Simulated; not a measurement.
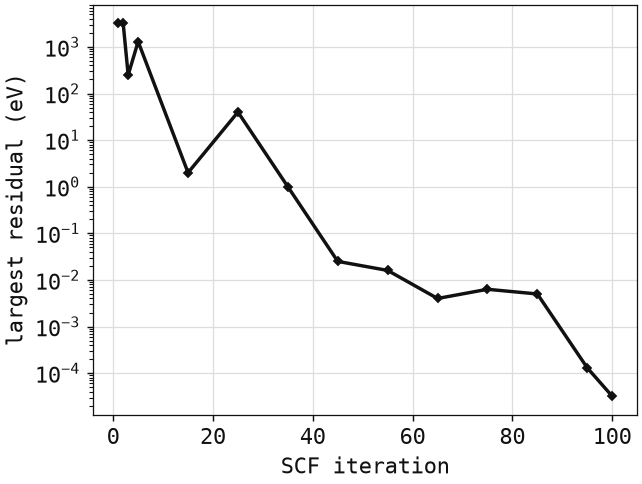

The plot shows the SCF iterations of a calculation: largest residual. Only some iterations were kept.

System: KCoF3 (P1, 10 atoms in the cell).
Method: DFT, r2SCAN, norm-conserving potentials, plane waves, scalar-relativistic; cutoff 1320 eV, 1×2×1 k-mesh, Fermi–Dirac smearing of 0.1 eV, collinear spins.
Setting under test: Broyden mixing, negative modes turned, default search for lower states.

> Was self-consistency reached?

Not converged after 100 iterations. The residual is still falling at the last step (down to 3 × 10⁻⁵).

> What is the residual at the start and at the end?

It starts near 3 × 10³ and ends near 3 × 10⁻⁵ eV.

The r2SCAN single point behind this (10 atoms in its input) lasted 68 s of wall time on 4 threads (processor not recorded). The program was a development build.
